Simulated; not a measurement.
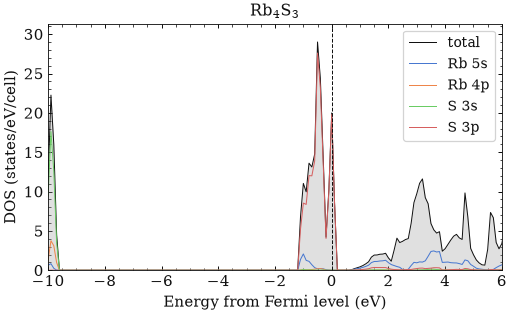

Density of states of Rb$_{4}$S$_{3}$, space group Pm-3m, 7 atoms in the cell. Method: DFT PBE, scalar-relativistic, plane waves, PAW, no spin polarisation, 6×6×6 k mesh, 420 eV cutoff, Gaussian smearing of 0.1 eV. Energies are counted from the Fermi level. The partial curves are projected on Löwdin-orthogonalised atomic shells; they sum to less than the total at higher energies, where shells without a projector contribute.

It is a metal. The density of states at the Fermi level isn't well fixed here: it changes fast, and within 0.3 eV it runs from 0 to 20 per eV and cell. The tallest peak in the window is at −0.5 eV; by projected weight it is S 3p almost alone.

The structure is an invented one, so it need not be a known or stable phase. The run has no spin polarisation, and a density of states this high at the Fermi level may favour a magnetic state.

Run time: the PBE single point behind this (7 atoms in its input) took 50 s on one thread of Intel Xeon 6975P-C (Granite Rapids), with a peak memory of 0.88 GiB. The host was shared, and the program was a development build.
